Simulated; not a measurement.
**C3H2ClNO: single point in a Gaussian basis from a Python script**

Aim: a single point in a Gaussian basis, for C3H2ClNO, run from a script.

All numbers are computed with the Python package of the program. Level of theory: PBE0+D4/cc-pVDZ.

## 1. Starting point

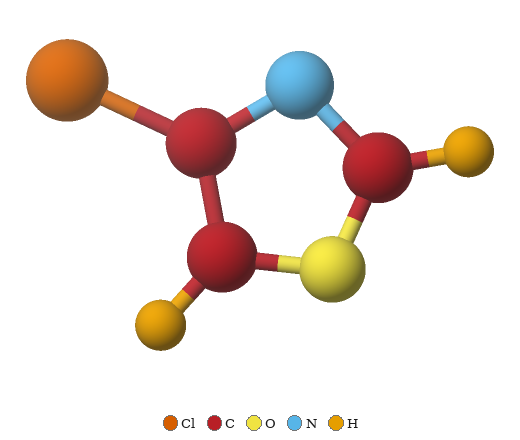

The structure that the script starts from, seen from a chosen angle (chlorine orange, carbon red, oxygen yellow, nitrogen blue, hydrogen amber).

No structure file is read: the coordinates are typed or built in the script.

## 2. Script

Contents of energy_c3h2clno.py:

```python
# -*- coding: utf-8 -*-
import warnings

import dft as az
from ase import Atoms
import numpy as np

warnings.simplefilter("ignore", az.DeckWarning)

atoms = Atoms(["Cl", "C", "C", "O", "C", "N", "H", "H"], positions=[
    (2.4245, -0.7519, 0.8036),
    (0.8003, -0.3224, 0.3097),
    (0.4437, 0.7916, -0.4096),
    (-0.8546, 0.749, -0.5732),
    (-1.2886, -0.3427, 0.0176),
    (-0.2936, -1.0538, 0.5886),
    (1.0967, 1.5702, -0.7809),
    (-2.3284, -0.64, 0.0442),
])
mol = az.Crystal.molecule_from_ase(atoms)

setup = mol.calculation().basis(gaussian="cc-pVDZ").functional("pbe0", dispersion="d4").forces()
outcome = setup.run(threads=1, pin="off")
rep = outcome.report

for key in ("converged", "free_energy_ev", "reference_energy_ev", "n_frozen", "n_occupied", "n_virtual"):
    print(f"{key:22s} {rep[key]}")

state = rep["mean_field"]["state"]
print(f"mean field: {state['energy']['hartree']:.7f} Ha, <S^2> = {abs(state['spin_squared']):.4f}, stability: {state.get('stability', {}).get('kind')}")

symbols = [site.symbol for site in mol.cartesian_sites]
print("forces (eV/A)")
for symbol, f in zip(symbols, rep["forces_ev_ang"]):
    print(f"  {symbol:2s} {f[0]:9.4f} {f[1]:9.4f} {f[2]:9.4f}")

charges = rep["charge_distribution"]
dipole = np.array(charges["dipole_moment_e_ang"]) * 4.803205
print("dipole (D): {:.3f} {:.3f} {:.3f}, length {:.3f}".format(*dipole, np.linalg.norm(dipole)))
print("atom  Mulliken   Lowdin")
for symbol, m, l in zip(symbols, charges["mulliken_charges_e"], charges["lowdin_charges_e"]):
    print(f"{symbol:4s} {m:9.3f} {l:8.3f}")
```

## 3. Launch

Run with:

```console
$ python energy_c3h2clno.py
```

The log of the run:

```text
converged              True
free_energy_ev         -19191.314604367286
reference_energy_ev    -19191.14128447628
n_frozen               0
n_occupied             [26, 26]
n_virtual              [72, 72]
mean field: -705.2614340 Ha, <S^2> = 0.0000, stability: minimum
forces (eV/A)
  Cl   -0.9117    0.1511   -0.2233
  C     0.7403    0.4552   -0.1642
  C     2.7295   -0.6154    0.7660
  O    -1.9169    1.2292   -1.0158
  C     2.0789   -2.4599    1.7769
  N    -2.0387    0.5257   -0.6127
  H    -0.4763    0.3593   -0.2847
  H    -0.2051    0.3546   -0.2422
dipole (D): -1.314 1.736 -1.231, length 2.501
atom  Mulliken   Lowdin
Cl      -0.065    0.262
C       -0.047   -0.468
C        0.134   -0.208
O       -0.103    0.475
C        0.181   -0.250
N       -0.218    0.166
H        0.051    0.017
H        0.067    0.006
```

Run time: 5 s. Hardware: 1 thread of Arm Neoverse V1, shared host; peak memory 0.26 GiB.

Lines on the test bed's own set-up are left out of the output.

A comment line of the script is reworded here; the code is as run.

## 4. What the engine kept of the run

From the engine's report, whether the script printed it or not:

| item | value |
| --- | --- |
| SCF cycles in all | 18 |
| orbitals | 98 |
| total energy (eV) | -19191.31460 |

## 5. The same input on the command line

The engine's input of that run, saved to a file, gives the whole log.

Contents of input.yaml:

```yaml
crystal:
  periodic: [false, false, false]
  atoms:
    - { symbol: Cl, position_ang: [2.4245, -0.7519, 0.8036] }
    - { symbol: C, position_ang: [0.8003, -0.3224, 0.3097] }
    - { symbol: C, position_ang: [0.4437, 0.7916, -0.4096] }
    - { symbol: O, position_ang: [-0.8546, 0.749, -0.5732] }
    - { symbol: C, position_ang: [-1.2886, -0.3427, 0.0176] }
    - { symbol: "N", position_ang: [-0.2936, -1.0538, 0.5886] }
    - { symbol: H, position_ang: [1.0967, 1.5702, -0.7809] }
    - { symbol: H, position_ang: [-2.3284, -0.64, 0.0442] }
basis:
  gaussian: { orbitals: cc-pVDZ }
hamiltonian:
  xc: pbe0
  dispersion: d4
output:
  forces: true
```

Run with:

```console
$ dft run input.yaml --threads 1 --pin off --max-ram 4096MiB --backend cpu --events-out ev --progress --plain --runs-dir out
```

The log of the run, shortened:

```text
Warning: RAYON_NUM_THREADS=1 ignored (pool sized by the plan → 1); use --threads N
[...]
Functional definition: PBE0
[...]
940 factors; integrals over basis functions are off by at most 1.0e-3 eV
[...]
mean field -19191.14126373 eV, -705.2614332194 hartree, gradient 5.7e-5 eV, S^2 0.000000; 0 other end points of the search recorded, 0 dependent functions left out
[...]
reference -19191.14128448 eV, -705.2614339817 hartree; 26, 26 occupied and 72, 72 virtual orbitals, 940 factors
Total energy: -19191.31460437 eV, -705.2678033702 hartree
Atom 0 at     2.424500    -0.751900     0.803600 Å, force    -0.911660     0.151140    -0.223348 eV/Å
Atom 1 at     0.800300    -0.322400     0.309700 Å, force     0.740290     0.455193    -0.164235 eV/Å
Atom 2 at     0.443700     0.791600    -0.409600 Å, force     2.729461    -0.615363     0.766036 eV/Å
Atom 3 at    -0.854600     0.749000    -0.573200 Å, force    -1.916948     1.229219    -1.015771 eV/Å
Atom 4 at    -1.288600    -0.342700     0.017600 Å, force     2.078903    -2.459870     1.776910 eV/Å
Atom 5 at    -0.293600    -1.053800     0.588600 Å, force    -2.038731     0.525733    -0.612668 eV/Å
Atom 6 at     1.096700     1.570200    -0.780900 Å, force    -0.476258     0.359337    -0.284710 eV/Å
Atom 7 at    -2.328400    -0.640000     0.044200 Å, force    -0.205057     0.354612    -0.242213 eV/Å
Dipole moment:    -0.273555     0.361341    -0.256336 e Å
```

Wall time 4.5 s (1 thread of Arm Neoverse V1, shared host); peak memory 0.19 GiB.

Script and command line differ by 0.000 meV in the energy.

## 6. What came out

```
     quantity           value
 total energy  -19191.3146 eV
largest force      3.678 eV/Å
dipole moment          2.50 D
```

**Reading.** Forces reach 3.68 eV/Å, so the atoms aren't at rest. Reading the output:
- The geometry is a force-field or estimated start, not a minimum of this method, and the basis set is short of its limit.
- The Löwdin charges here are taken after orthogonalising the functions within each atom; they differ from plain Löwdin charges, and their signs can be unphysical.
- Total less reference energy is the dispersion correction.
